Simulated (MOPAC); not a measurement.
## Run report: C5H8O, energy and gradient calculation

System: C5H8O (Methyl cyclopropyl ketone), SMILES CC(=O)C1CC1.
Method: PM7, closed shell, dispersion built in, in an applied electric field (MOPAC 23.2.5).

The geometry comes from this level: PBE0-D4/def2-TZVP.

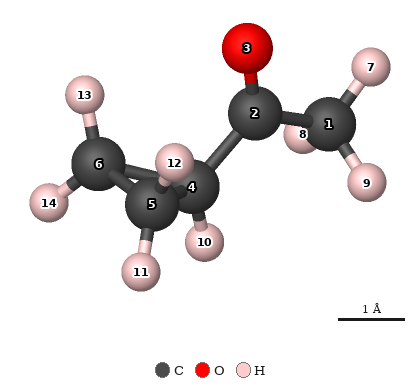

*The input geometry (ball-and-stick view, seen at a tilt; atoms are numbered from 1 in the order of the input).*

Bond lengths as drawn: C–C 1.48 to 1.51 Å, C–H 1.08 to 1.09 Å and C–O 1.21 Å.

### Input file (c5h8o.mop)
```
DISP FIELD=(0,0,0.5) GRADIENTS 1SCF PM7 AUX(PRECISION=9) THREADS=1
C5H8O
CC(=O)C1CC1
C 0.348090 1 -0.218680 1 2.121730 1
C -0.044790 1 -0.612660 1 0.725410 1
O -0.435710 1 -1.726020 1 0.458330 1
C 0.073060 1 0.441780 1 -0.312770 1
C 0.451760 1 -0.003860 1 -1.705710 1
C -0.938930 1 0.418870 1 -1.434190 1
H 0.224220 1 -1.060430 1 2.800250 1
H -0.263720 1 0.624050 1 2.457040 1
H 1.388110 1 0.120650 1 2.134190 1
H 0.431610 1 1.409280 1 0.017080 1
H 1.098600 1 0.653830 1 -2.271830 1
H 0.635580 1 -1.064970 1 -1.817890 1
H -1.689640 1 -0.358180 1 -1.363860 1
H -1.278270 1 1.376320 1 -1.807790 1
```

Launched with:
```bash
mopac c5h8o.mop
```

### What the program printed
```
MOPAC v23.2.5
PM7 CALCULATION RESULTS

 *  PM7        - The PM7 Hamiltonian to be used
 *  FIELD      - AN EXTERNAL ELECTRIC FIELD IS TO BE USED
 *  1SCF       - DO 1 SCF AND THEN STOP
 *  THREADS=1  - MULTI-THREADING NOT USED
 *  AUX        - OUTPUT AUXILIARY INFORMATION
 *  GRADIENTS  - ALL GRADIENTS TO BE PRINTED
 *  DISP       - PRINT DISPERSION AND HYDROGEN BOND ENERGIES
DISP FIELD=(0,0,0.5) GRADIENTS 1SCF PM7 AUX(PRECISION=9) THREADS=1
 C5H8O
 CC(=O)C1CC1
   ATOM   CHEMICAL          X               Y               Z
  NUMBER   SYMBOL      (ANGSTROMS)     (ANGSTROMS)     (ANGSTROMS)

     1       C          0.34809000  *  -0.21868000  *   2.12173000  *
     2       C         -0.04479000  *  -0.61266000  *   0.72541000  *
     3       O         -0.43571000  *  -1.72602000  *   0.45833000  *
     4       C          0.07306000  *   0.44178000  *  -0.31277000  *
     5       C          0.45176000  *  -0.00386000  *  -1.70571000  *
     6       C         -0.93893000  *   0.41887000  *  -1.43419000  *
     7       H          0.22422000  *  -1.06043000  *   2.80025000  *
     8       H         -0.26372000  *   0.62405000  *   2.45704000  *
     9       H          1.38811000  *   0.12065000  *   2.13419000  *
    10       H          0.43161000  *   1.40928000  *   0.01708000  *
    11       H          1.09860000  *   0.65383000  *  -2.27183000  *
    12       H          0.63558000  *  -1.06497000  *  -1.81789000  *
    13       H         -1.68964000  *  -0.35818000  *  -1.36386000  *
    14       H         -1.27827000  *   1.37632000  *  -1.80779000  *

          CARTESIAN COORDINATES

    NO.       ATOM           X           Y           Z

     1         C          0.3481     -0.2187      2.1217
     2         C         -0.0448     -0.6127      0.7254
     3         O         -0.4357     -1.7260      0.4583
     4         C          0.0731      0.4418     -0.3128
     5         C          0.4518     -0.0039     -1.7057
     6         C         -0.9389      0.4189     -1.4342
     7         H          0.2242     -1.0604      2.8003
     8         H         -0.2637      0.6241      2.4570
     9         H          1.3881      0.1207      2.1342
    10         H          0.4316      1.4093      0.0171
    11         H          1.0986      0.6538     -2.2718
    12         H          0.6356     -1.0650     -1.8179
    13         H         -1.6896     -0.3582     -1.3639
    14         H         -1.2783      1.3763     -1.8078

           Empirical Formula: C5 H8 O  =    14 atoms

      MOLECULAR POINT GROUP   :   Cs

      RHF CALCULATION, NO. OF DOUBLY OCCUPIED LEVELS = 17

          THE ELECTRIC FIELD IS   0.00000   0.00000   0.50000 VOLTS/ANGSTROM

 -------------------------------------------------------------------------------
 DISP FIELD=(0,0,0.5) GRADIENTS 1SCF PM7 AUX(PRECISION=9) THREADS=1
 C5H8O
 CC(=O)C1CC1

     1SCF WAS SPECIFIED, SO BFGS WAS NOT USED
     SCF FIELD WAS ACHIEVED

                              PM7 CALCULATION

          FINAL HEAT OF FORMATION =        -28.28761 KCAL/MOL =    -118.35536 KJ/MOL

          TOTAL ENERGY            =     -23449.12221 KCAL/MOL = ELECTRONIC ENERGY + CORE-CORE REPULSION
          ENERGY OF ATOMS         =      23421.57716 KCAL/MOL
                              SUM =        -27.54505 KCAL/MOL
          DISPERSION ENERGY       =         -0.74256 KCAL/MOL
                              SUM =        -28.28761 KCAL/MOL = FINAL HEAT OF FORMATION

          TOTAL ENERGY            =      -1016.85018 EV
          ELECTRONIC ENERGY       =      -4019.63895 EV
          CORE-CORE REPULSION     =       3002.78877 EV
          COSMO AREA              =        129.79 SQUARE ANGSTROMS
          COSMO VOLUME            =        118.18 CUBIC ANGSTROMS

          GRADIENT NORM           =         47.38763          =       12.66488 PER ATOM
          IONIZATION POTENTIAL    =         10.442980 EV
          HOMO LUMO ENERGIES (EV) =        -10.443  0.499
          NO. OF FILLED LEVELS    =         17
          MOLECULAR WEIGHT        =         84.1176         POINT GROUP:  Cs

          MOLECULAR DIMENSIONS (Angstroms)

            Atom       Atom       Distance
            H    14    H     7     5.42487
            H    12    H     8     3.87993
            H    11    H    13     2.93397

          SCF CALCULATIONS        =          1

          WALL-CLOCK TIME         =      0.021 SECONDS
          COMPUTATION TIME        =      0.017 SECONDS

          LARGEST ATOMIC GRADIENTS

          Atom     Label                     Cartesian Gradients           Cartesian Coordinates       |Gradient|
                                           X          Y          Z        X          Y          Z

             4       C                  -5.094     -3.022    -25.519    0.07306    0.44178   -0.31277     26.197
             2       C                   2.813      3.109     15.128   -0.04479   -0.61266    0.72541     15.698
            12       H                  -8.122      6.565     11.261    0.63558   -1.06497   -1.81789     15.358
            13       H                  12.798     -0.201      7.137   -1.68964   -0.35818   -1.36386     14.655
             6       C                  13.545     -4.076     -1.772   -0.93893    0.41887   -1.43419     14.255
             5       C                 -12.089      3.713      3.268    0.45176   -0.00386   -1.70571     13.062
            11       H                  -6.616      3.888      8.568    1.09860    0.65383   -2.27183     11.502
             3       O                  -2.467     -4.925     -9.527   -0.43571   -1.72602    0.45833     11.005
            14       H                   9.432     -0.666      5.232   -1.27827    1.37632   -1.80779     10.807
            10       H                  -2.690     -3.942     -5.875    0.43161    1.40928    0.01708      7.569

       FINAL  POINT  AND  DERIVATIVES

   PARAMETER     ATOM    TYPE            VALUE        GRADIENT
      1          1  C    CARTESIAN X     0.348090      0.685470  KCAL/ANGSTROM
      2          1  C    CARTESIAN Y    -0.218680     -3.476268  KCAL/ANGSTROM
      3          1  C    CARTESIAN Z     2.121730      0.522407  KCAL/ANGSTROM
      4          2  C    CARTESIAN X    -0.044790      2.813448  KCAL/ANGSTROM
      5          2  C    CARTESIAN Y    -0.612660      3.108859  KCAL/ANGSTROM
      6          2  C    CARTESIAN Z     0.725410     15.127600  KCAL/ANGSTROM
      7          3  O    CARTESIAN X    -0.435710     -2.466840  KCAL/ANGSTROM
      8          3  O    CARTESIAN Y    -1.726020     -4.924735  KCAL/ANGSTROM
      9          3  O    CARTESIAN Z     0.458330     -9.527490  KCAL/ANGSTROM
     10          4  C    CARTESIAN X     0.073060     -5.094160  KCAL/ANGSTROM
     11          4  C    CARTESIAN Y     0.441780     -3.022026  KCAL/ANGSTROM
     12          4  C    CARTESIAN Z    -0.312770    -25.519050  KCAL/ANGSTROM
     13          5  C    CARTESIAN X     0.451760    -12.089074  KCAL/ANGSTROM
     14          5  C    CARTESIAN Y    -0.003860      3.713424  KCAL/ANGSTROM
     15          5  C    CARTESIAN Z    -1.705710      3.268316  KCAL/ANGSTROM
     16          6  C    CARTESIAN X    -0.938930     13.544798  KCAL/ANGSTROM
     17          6  C    CARTESIAN Y     0.418870     -4.075920  KCAL/ANGSTROM
     18          6  C    CARTESIAN Z    -1.434190     -1.771738  KCAL/ANGSTROM
     19          7  H    CARTESIAN X     0.224220     -0.844290  KCAL/ANGSTROM
     20          7  H    CARTESIAN Y    -1.060430      1.688409  KCAL/ANGSTROM
     21          7  H    CARTESIAN Z     2.800250     -4.588316  KCAL/ANGSTROM
     22          8  H    CARTESIAN X    -0.263720      1.837093  KCAL/ANGSTROM
     23          8  H    CARTESIAN Y     0.624050     -0.082818  KCAL/ANGSTROM
     24          8  H    CARTESIAN Z     2.457040     -2.418315  KCAL/ANGSTROM
     25          9  H    CARTESIAN X     1.388110     -3.189028  KCAL/ANGSTROM
     26          9  H    CARTESIAN Y     0.120650      1.427180  KCAL/ANGSTROM
     27          9  H    CARTESIAN Z     2.134190     -1.415994  KCAL/ANGSTROM
     28         10  H    CARTESIAN X     0.431610     -2.689649  KCAL/ANGSTROM
     29         10  H    CARTESIAN Y     1.409280     -3.942166  KCAL/ANGSTROM
     30         10  H    CARTESIAN Z     0.017080     -5.875408  KCAL/ANGSTROM
     31         11  H    CARTESIAN X     1.098600     -6.616145  KCAL/ANGSTROM
     32         11  H    CARTESIAN Y     0.653830      3.887536  KCAL/ANGSTROM
     33         11  H    CARTESIAN Z    -2.271830      8.568082  KCAL/ANGSTROM
     34         12  H    CARTESIAN X     0.635580     -8.122135  KCAL/ANGSTROM
     35         12  H    CARTESIAN Y    -1.064970      6.565225  KCAL/ANGSTROM
     36         12  H    CARTESIAN Z    -1.817890     11.260971  KCAL/ANGSTROM
     37         13  H    CARTESIAN X    -1.689640     12.798066  KCAL/ANGSTROM
     38         13  H    CARTESIAN Y    -0.358180     -0.200664  KCAL/ANGSTROM
     39         13  H    CARTESIAN Z    -1.363860      7.137164  KCAL/ANGSTROM
     40         14  H    CARTESIAN X    -1.278270      9.432444  KCAL/ANGSTROM
     41         14  H    CARTESIAN Y     1.376320     -0.666037  KCAL/ANGSTROM
     42         14  H    CARTESIAN Z    -1.807790      5.231771  KCAL/ANGSTROM

   ATOM   CHEMICAL          X               Y               Z
  NUMBER   SYMBOL      (ANGSTROMS)     (ANGSTROMS)     (ANGSTROMS)

     1       C          0.34809000  *  -0.21868000  *   2.12173000  *
     2       C         -0.04479000  *  -0.61266000  *   0.72541000  *
     3       O         -0.43571000  *  -1.72602000  *   0.45833000  *
     4       C          0.07306000  *   0.44178000  *  -0.31277000  *
     5       C          0.45176000  *  -0.00386000  *  -1.70571000  *
     6       C         -0.93893000  *   0.41887000  *  -1.43419000  *
     7       H          0.22422000  *  -1.06043000  *   2.80025000  *
     8       H         -0.26372000  *   0.62405000  *   2.45704000  *
     9       H          1.38811000  *   0.12065000  *   2.13419000  *
    10       H          0.43161000  *   1.40928000  *   0.01708000  *
    11       H          1.09860000  *   0.65383000  *  -2.27183000  *
    12       H          0.63558000  *  -1.06497000  *  -1.81789000  *
    13       H         -1.68964000  *  -0.35818000  *  -1.36386000  *
    14       H         -1.27827000  *   1.37632000  *  -1.80779000  *

                             CARTESIAN COORDINATES

   1    C        0.348090000    -0.218680000     2.121730000
   2    C       -0.044790000    -0.612660000     0.725410000
   3    O       -0.435710000    -1.726020000     0.458330000
   4    C        0.073060000     0.441780000    -0.312770000
   5    C        0.451760000    -0.003860000    -1.705710000
   6    C       -0.938930000     0.418870000    -1.434190000
   7    H        0.224220000    -1.060430000     2.800250000
   8    H       -0.263720000     0.624050000     2.457040000
   9    H        1.388110000     0.120650000     2.134190000
  10    H        0.431610000     1.409280000     0.017080000
  11    H        1.098600000     0.653830000    -2.271830000
  12    H        0.635580000    -1.064970000    -1.817890000
  13    H       -1.689640000    -0.358180000    -1.363860000
  14    H       -1.278270000     1.376320000    -1.807790000

           Empirical Formula: C5 H8 O  =    14 atoms

      MOLECULAR POINT GROUP   :   Cs

                  EIGENVALUES
 -31.83005 -30.03478 -27.40192 -22.26286 -20.57360 -18.92482 -17.41156 -16.08026
 -16.02501 -14.74499 -14.58995 -13.53479 -13.17558 -12.18958 -11.60264 -11.34057
 -10.44298   0.49934   2.65049   2.84230   3.53734   4.16685   4.29658   4.55746
   4.69269   4.96596   5.61375   5.72265   6.19765   6.62952   6.72511   6.84431

              NET ATOMIC CHARGES AND DIPOLE CONTRIBUTIONS

  ATOM NO.   TYPE          CHARGE      No. of ELECS.   s-Pop       p-Pop
    1          C          -0.553709        4.5537     1.06399     3.48972
    2          C           0.504587        3.4954     1.10858     2.38683
    3          O          -0.455309        6.4553     1.87985     4.57545
    4          C          -0.360377        4.3604     1.05421     3.30617
    5          C          -0.233858        4.2339     1.05839     3.17546
    6          C          -0.248479        4.2485     1.05679     3.19168
    7          H           0.160036        0.8400     0.83996
    8          H           0.160280        0.8397     0.83972
    9          H           0.168065        0.8319     0.83193
   10          H           0.163721        0.8363     0.83628
   11          H           0.172480        0.8275     0.82752
   12          H           0.179755        0.8202     0.82024
   13          H           0.175223        0.8248     0.82478
   14          H           0.167583        0.8324     0.83242
 DIPOLE           X         Y         Z       TOTAL
 POINT-CHG.     0.842     2.911    -0.992     3.188
 HYBRID         0.037    -0.057     0.345     0.352
 SUM            0.880     2.854    -0.647     3.056

          ATOMIC ORBITAL ELECTRON POPULATIONS

     Atom    s        px        py        pz
    1  C   1.06399   1.18137   1.17334   1.13501
    2  C   1.10858   0.68125   0.83409   0.87149
    3  O   1.87985   1.40621   1.31828   1.85096
    4  C   1.05421   1.21440   1.10575   0.98602
    5  C   1.05839   1.05033   1.16095   0.96418
    6  C   1.05679   1.01089   1.16482   1.01597
    7  H   0.83996
    8  H   0.83972
    9  H   0.83193
   10  H   0.83628
   11  H   0.82752
   12  H   0.82024
   13  H   0.82478
   14  H   0.83242

 *                    *
 * JOB ENDED NORMALLY *
 *                    *

 TOTAL JOB TIME:             0.03 SECONDS

 == MOPAC DONE ==
```

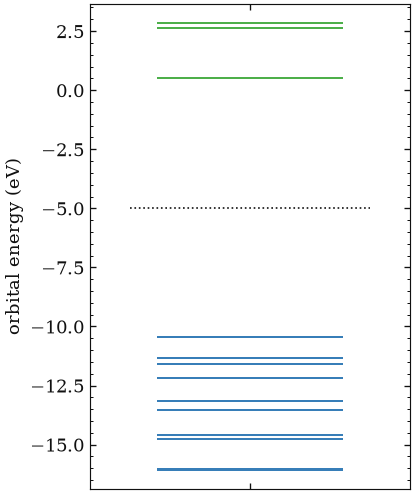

*Orbital energies near the frontier; the dotted line parts filled from empty levels, and levels within 0.02 eV of each other stand side by side.*

Highest filled −10.44 eV, lowest empty 0.50 eV, 10.94 eV apart.

### Summary

- outcome: converged
- total energy: −37.368555 hartree
- dispersion energy: −0.001183 hartree
- heat of formation: −28.29 kcal/mol
- basis functions: 32
- largest force: 1.136 eV/Å
- HOMO: −10.44 eV
- LUMO: 0.50 eV
- dipole moment: 3.06 D
- hardware: 1 thread of Arm Neoverse N1, 16 GiB of memory available, shared host
- peak memory: 0.073 GiB

### Remarks

MOPAC's energies along a path are heats of formation.
